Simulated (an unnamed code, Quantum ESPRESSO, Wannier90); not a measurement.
# zigzag graphene ribbon, 2 chains, no spin: Wannier functions and conductance, part 3 of 5

Aim: a Wannier model and the conductance steps that follow from it, for this wire: zigzag graphene ribbon, 2 chains, no spin.

Quantum ESPRESSO 7.5 and Wannier90 3.1.0; plane-wave DFT, PBE, GBRV ultrasoft pseudopotentials; cross-check by the unnamed code with PAW datasets.

So far. Step 2 (Self-consistent run): The run needed 15 iterations to bring the estimated error under 1e-07 Ry; the largest force on any atom, held or free, is 2.24 eV/Å.

## 6. Wannier functions and transport

Level of this step: maximally localised Wannier functions and ballistic conductance; plane-wave DFT, PBE, GBRV ultrasoft pseudopotentials (Wannier90).

After disentangling and localising, transport_mode = bulk builds principal layers from hoppings within dist_cutoff and counts open channels.

Input file wan.win:

```
num_wann = 4
num_bands = 19
num_iter = 200
num_print_cycles = 20
conv_tol = 1e-8
conv_window = 5
guiding_centres = true
dis_num_iter = 1500
dis_conv_tol = 1e-8
dis_win_min = -11.3922
dis_win_max = 9.6078
dis_froz_max = -1.5922
dis_froz_min = -4.3922
search_shells = 120
fermi_energy = -2.3922

transport = true
transport_mode = bulk
one_dim_axis = z
dist_cutoff = 17.12
dist_cutoff_mode = one_dim
tran_win_min = -4.0
tran_win_max = 2.0
tran_energy_step = 0.02

bands_plot = true
bands_num_points = 96
begin kpoint_path
G 0.0 0.0 0.0 Z 0.0 0.0 0.5
end kpoint_path

begin projections
C:py
end projections

begin unit_cell_cart
ang
  13.0200000000 0.0000000000 0.0000000000
  0.0000000000 9.0000000000 0.0000000000
  0.0000000000 0.0000000000 2.4595121467
end unit_cell_cart

begin atoms_frac
  H  -0.1927803380 0.0000000000 0.0000000000
  C  -0.1090629800 0.0000000000 0.0000000000
  C  0.1090629800 0.0000000000 0.0000000000
  H  0.1927803380 0.0000000000 0.0000000000
  C  -0.0545314900 0.0000000000 0.4999999702
  C  0.0545314900 0.0000000000 0.4999999702
end atoms_frac

mp_grid = 1 1 14
begin kpoints
  0.0 0.0 0.0000000000
  0.0 0.0 0.0714285714
  0.0 0.0 0.1428571429
  0.0 0.0 0.2142857143
  0.0 0.0 0.2857142857
  0.0 0.0 0.3571428571
  0.0 0.0 0.4285714286
  0.0 0.0 0.5000000000
  0.0 0.0 0.5714285714
  0.0 0.0 0.6428571429
  0.0 0.0 0.7142857143
  0.0 0.0 0.7857142857
  0.0 0.0 0.8571428571
  0.0 0.0 0.9285714286
end kpoints
```

The run is started by

```console
$ OMP_NUM_THREADS=1 wannier90.x wan > wan.run.log
```

Log:

```text
[banner, memory and clock lines left out]
+---------------------------------------------------+
             |                                                   |
             |                   WANNIER90                       |
             |                                                   |
             +---------------------------------------------------+
             |                                                   |
             |        Welcome to the Maximally-Localized         |
             |        Generalized Wannier Functions code         |
             |                             |
             |                                                   |
             |                                                   |
             |  Wannier90 Developer Group:                       |
             |    Giovanni Pizzi    (EPFL)                       |
             |    Valerio Vitale    (Cambridge)                  |
             |    David Vanderbilt  (Rutgers University)         |
             |    Nicola Marzari    (EPFL)                       |
             |    Ivo Souza         (Universidad del Pais Vasco) |
             |    Arash A. Mostofi  (Imperial College London)    |
             |    Jonathan R. Yates (University of Oxford)       |
             |                                                   |
             |  For the full list of Wannier90 3.x authors,      |
             |  please check the code documentation and the      |
             |  README on the GitHub page of the code            |
             |                                                   |
             |                                                   |
             |                                                   |
             |  [ref] "Wannier90 as a community code:            |
             |        new features and applications",            |
             |        165902 (2020).                             |
             |            |
             |                                                   |
             |  in any publications arising from the use of      |
             |                                                   |
             |  [ref] "Maximally Localized Generalised Wannier   |
             |         Functions for Composite Energy Bands"     |
             |         N. Marzari and D. Vanderbilt              |
             |         Phys. Rev. B 56 12847 (1997)              |
             |                                                   |
             |  [ref] "Maximally Localized Wannier Functions     |
             |         for Entangled Energy Bands"               |
             |         I. Souza, N. Marzari and D. Vanderbilt    |
             |         Phys. Rev. B 65 035109 (2001)             |
             |                                                   |
             |                                                   |
             | Copyright (c) 1996-2020                           |
             |        The Wannier90 Developer Group and          |
             |        individual contributors                    |
             |                                                   |
             |      Release: 3.1.0        5th March    2020      |
             |                                                   |
             | This program is free software; you can            |
             | redistribute it and/or modify it under the terms  |
             | of the GNU General Public License as published by |
             | the Free Software Foundation; either version 2 of |
             | the License, or (at your option) any later version|
             |                                                   |
             | This program is distributed in the hope that it   |
             | will be useful, but WITHOUT ANY WARRANTY; without |
             | even the implied warranty of MERCHANTABILITY or   |
             | FITNESS FOR A PARTICULAR PURPOSE. See the GNU     |
             | General Public License for more details.          |
             |                                                   |
             | You should have received a copy of the GNU General|
             | Public License along with this program; if not,   |
             | write to the Free Software Foundation, Inc.,      |
             | 675 Mass Ave, Cambridge, MA 02139, USA.           |
             |                                                   |
             +---------------------------------------------------+
[date or host left out]
             +---------------------------------------------------+

 ******************************************************************************
 * -> Using CODATA 2006 constant values                                       *
 *    (                      *
 * -> Using Bohr value from CODATA                                            *
 ******************************************************************************

 Running in serial (with parallel executable)

                                    ------
                                    SYSTEM
                                    ------

                              Lattice Vectors (Ang)
                    a_1    13.020000   0.000000   0.000000
                    a_2     0.000000   9.000000   0.000000
                    a_3     0.000000   0.000000   2.459512

                   Unit Cell Volume:     288.20563  (Ang^3)

                        Reciprocal-Space Vectors (Ang^-1)
                    b_1     0.482580   0.000000   0.000000
                    b_2     0.000000   0.698132   0.000000
                    b_3     0.000000   0.000000   2.554647

 *----------------------------------------------------------------------------*
 |   Site       Fractional Coordinate          Cartesian Coordinate (Ang)     |
 +----------------------------------------------------------------------------+
 | H    1  -0.19278   0.00000   0.00000   |   -2.51000   0.00000   0.00000    |
 | H    2   0.19278   0.00000   0.00000   |    2.51000   0.00000   0.00000    |
 | C    1  -0.10906   0.00000   0.00000   |   -1.42000   0.00000   0.00000    |
 | C    2   0.10906   0.00000   0.00000   |    1.42000   0.00000   0.00000    |
 | C    3  -0.05453   0.00000   0.50000   |   -0.71000   0.00000   1.22976    |
 | C    4   0.05453   0.00000   0.50000   |    0.71000   0.00000   1.22976    |
 *----------------------------------------------------------------------------*
                                ------------
                                K-POINT GRID
                                ------------

             Grid size =  1 x  1 x 14      Total points =   14

[...]
[... 178 further iterations ...]
[...]
208       8.53051011       8.53051001       1.216E-08      0.10    <-- DIS
     209       8.53051011       8.53051001       1.164E-08      0.10    <-- DIS
     210       8.53051011       8.53051001       1.115E-08      0.10    <-- DIS
     211       8.53051010       8.53051001       1.068E-08      0.10    <-- DIS
     212       8.53051010       8.53051001       1.022E-08      0.10    <-- DIS
     213       8.53051009       8.53051001       9.792E-09      0.10    <-- DIS
     214       8.53051009       8.53051001       9.377E-09      0.10    <-- DIS
     215       8.53051009       8.53051001       8.980E-09      0.10    <-- DIS

             <<<      Delta < 1.000E-08  over  3 iterations     >>>
             <<< Disentanglement convergence criteria satisfied >>>

        Final Omega_I     8.53051001 (Ang^2)

 +----------------------------------------------------------------------------+

 Writing checkpoint file wan.chk... done

 *------------------------------- WANNIERISE ---------------------------------*
 +--------------------------------------------------------------------+<-- CONV
 | Iter  Delta Spread     RMS Gradient      Spread (Ang^2)      Time  |<-- CONV
 +--------------------------------------------------------------------+<-- CONV

 Initial State
  WF centre and spread    1  ( -1.604523,  0.000000, -0.000000 )     2.08336721
  WF centre and spread    2  (  1.604514, -0.000000, -0.000000 )     2.08338210
  WF centre and spread    3  ( -0.848811,  0.000000,  1.229756 )     2.79260529
  WF centre and spread    4  (  0.848780, -0.000000,  1.229756 )     2.79262805
  Sum of centres and spreads ( -0.000040, -0.000000,  2.459512 )     9.75198266

      0     0.975E+01     0.0000000000        9.7519826585       0.10  <-- CONV
        O_D=      0.0605838 O_OD=      1.1608888 O_TOT=      9.7519827 <-- SPRD
 Cycle:      1
  WF centre and spread    1  ( -1.605435,  0.000000, -0.000000 )     2.09375035
  WF centre and spread    2  (  1.605425, -0.000000, -0.000000 )     2.09375963
  WF centre and spread    3  ( -0.848220,  0.000000,  1.229756 )     2.78051339
  WF centre and spread    4  (  0.848189, -0.000000,  1.229756 )     2.78053155
  Sum of centres and spreads ( -0.000042, -0.000000,  2.459512 )     9.74855492

      1    -0.343E-02     0.1970481610        9.7485549232       0.10  <-- CONV
        O_D=      0.0607649 O_OD=      1.1572800 O_TOT=      9.7485549 <-- SPRD
 Delta: O_D=  0.1811369E-03 O_OD= -0.3608872E-02 O_TOT= -0.3427735E-02 <-- DLTA
 Cycle:     20
  WF centre and spread    1  ( -1.626715,  0.000000, -0.000000 )     2.24900388
  WF centre and spread    2  (  1.626692, -0.000000, -0.000000 )     2.24893809
  WF centre and spread    3  ( -0.833630,  0.000000,  1.229756 )     2.62002115
  WF centre and spread    4  (  0.833593, -0.000000,  1.229756 )     2.61997208
  Sum of centres and spreads ( -0.000060, -0.000000,  2.459512 )     9.73793521

     20    -0.144E-04     0.0120434368        9.7379352138       0.11  <-- CONV
        O_D=      0.0689946 O_OD=      1.1384306 O_TOT=      9.7379352 <-- SPRD
 Delta: O_D=  0.4359309E-04 O_OD= -0.5801235E-04 O_TOT= -0.1441926E-04 <-- DLTA
 Cycle:     40
  WF centre and spread    1  ( -1.627744,  0.000000, -0.000000 )     2.25632286
  WF centre and spread    2  (  1.627722, -0.000000, -0.000000 )     2.25626012
  WF centre and spread    3  ( -0.833127,  0.000000,  1.229756 )     2.61267649
  WF centre and spread    4  (  0.833090, -0.000000,  1.229756 )     2.61262680
  Sum of centres and spreads ( -0.000059, -0.000000,  2.459512 )     9.73788627

     40    -0.103E-06     0.0009405653        9.7378862734       0.11  <-- CONV
        O_D=      0.0695104 O_OD=      1.1378658 O_TOT=      9.7378863 <-- SPRD
 Delta: O_D=  0.9535755E-05 O_OD= -0.9638915E-05 O_TOT= -0.1031603E-06 <-- DLTA

             <<<     Delta < 1.000E-08  over  5 iterations     >>>
             <<< Wannierisation convergence criteria satisfied >>>

 Final State
  WF centre and spread    1  ( -1.627861,  0.000000, -0.000000 )     2.25715541
  WF centre and spread    2  (  1.627839, -0.000000, -0.000000 )     2.25709260
  WF centre and spread    3  ( -0.833057,  0.000000,  1.229756 )     2.61184391
  WF centre and spread    4  (  0.833020, -0.000000,  1.229756 )     2.61179394
  Sum of centres and spreads ( -0.000060, -0.000000,  2.459512 )     9.73788586

         Spreads (Ang^2)       Omega I      =     8.530510009
        ================       Omega D      =     0.069567748
                               Omega OD     =     1.137808110
    Final Spread (Ang^2)       Omega Total  =     9.737885867

 Writing checkpoint file wan.chk... done

 *---------------------------------------------------------------------------*
 |                               PLOTTING                                    |
 *---------------------------------------------------------------------------*

 Translated centres
    translation centre in fractional coordinate:  0.000000  0.000000  0.166667
  WF centre     1  ( -1.627861,  0.000000, -0.000000 )
  WF centre     2  (  1.627839, -0.000000, -0.000000 )
  WF centre     3  ( -0.833057,  0.000000,  1.229756 )
  WF centre     4  (  0.833020, -0.000000,  1.229756 )

 Calculating interpolated band-structure

 *---------------------------------------------------------------------------*
 |                              TRANSPORT                                    |
 *---------------------------------------------------------------------------*

 Calculation of Quantum Conductance and DoS: bulk mode

 Maximum imaginary part of the real-space Hamiltonian:     0.000000

     Maximum real part of the real-space Hamiltonian at each lattice point
            Lattice point R           Max |H_ij(R)|
                  -8                     0.000000
                  -7                     0.000838
                  -6                     0.003982
                  -5                     0.007374
                  -4                     0.027582
                  -3                     0.031596
                  -2                     0.253952
                  -1                     2.468917
                   0                     2.569247
                   1                     2.468917
                   2                     0.253952
                   3                     0.031596
                   4                     0.027582
                   5                     0.007374
                   6                     0.003982
                   7                     0.000838
                   8                     0.000000

 Number of unit cells inside the principal layer:     7
 Number of Wannier Functions inside the principal layer:    28

 Calculating quantum conductance and density of states... done

 All done: wannier90 exiting
[key lines of the parts left out:]
|  Fermi energy (eV)                         :            -2.392             |
```

This step gave:

```
lead channels at the Fermi level, one spin                                        : 2.000
total spread                                                                      : 9.738 Å²
gauge-invariant spread                                                            : 8.531 Å²
largest misfit to plane-wave levels between mesh points, inside the frozen window : 8.76e-4 eV
```

Per spin. Table of quantum conductance of the perfect wire, open channels by energy, zero at the Fermi level:

```tsv
energy (eV)	quantum conductance of the perfect wire, open channels
-4.000	1
-3.500	2
-3.000	2
-2.500	2
-2.000	1
-1.500	1
-1.020	1
-0.500	1
0.000	2
0.500	1
1.000	1
1.500	1
2.000	1
```

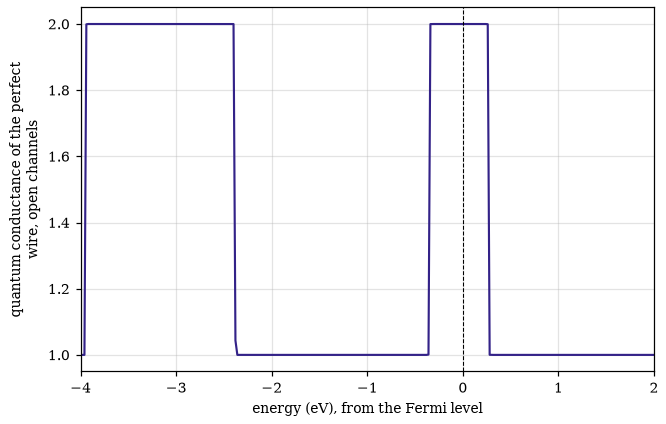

Quantum conductance of the perfect wire, open channels, plotted against energy.

Wannier functions:

```tsv
no.	x (Å)	y (Å)	z (Å)	spread (Å²)
1	-1.628	0	0	2.257
2	1.628	0	0	2.257
3	-0.8331	0	1.23	2.612
4	0.833	0	1.23	2.612
```

The electronic bands at the labelled points (eV, zero at the Fermi level; # counts the bands kept):

```tsv
point	#1	#2	#3	#4
Γ	-6.42	-3.94	3.13	4.98
Z	-2.38	-0.35	0.27	2.49
```

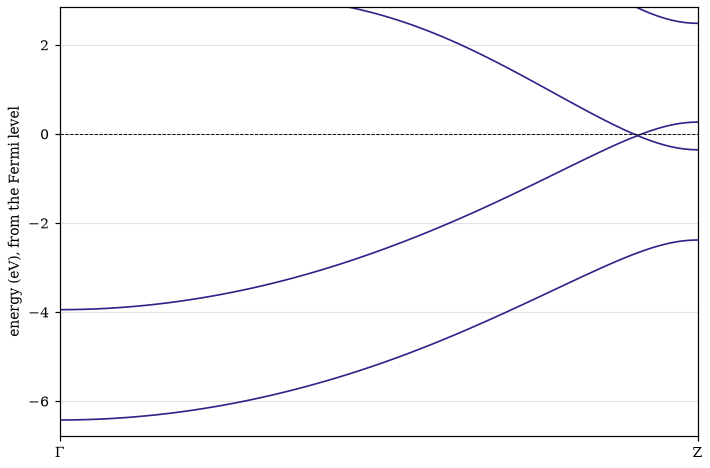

Electronic bands along the path.

Bands and channels are those of the Wannier model: bands that were not projected, and all outside the frozen window, are missing or only approximate.

## 7. Neighbour list from wannier90 -pp, with dis_num_iter = 10

How much does a setting matter? One run is repeated with a change.

wan_w.win is the input of step 6 with these lines changed:

```diff
@@ -7,3 +7,3 @@
 guiding_centres = true
-dis_num_iter = 1500
+dis_num_iter = 10
 dis_conv_tol = 1e-8
```

The run is started by

```console
$ OMP_NUM_THREADS=1 wannier90.x -pp wan_w > wan_w.pp.log
```

## 8. Overlaps and projections

The follow-up step for that run.

Input file wan_w.p2w.in:

```
&inputpp
  prefix = 'nscf'
  outdir = './out'
  seedname = 'wan_w'
  write_mmn = .true.
  write_amn = .true.
  write_unk = .false.
/
```

The run is started by

```console
$ OMP_NUM_THREADS=1 mpirun -n 2 pw2wannier90.x -in wan_w.p2w.in > wan_w.p2w.out
```

(Part 3 of 5 ends here.)

[Logs are printed without paths, hosts, clocks, repeated set-up lines and the standing remarks that a program may print on its own settings, such as how far it seeks lower states.]

[Hosts, paths, dates, database ids (printed as entryN), source tags and the programs' standing remarks are cut or masked in the printed files.]

[Maps of the electrostatic potential energy from the unnamed code leave out the sawtooth potential of an applied field or a dipole correction, so their vacuum need not be flat; planar profiles and work functions include it.]
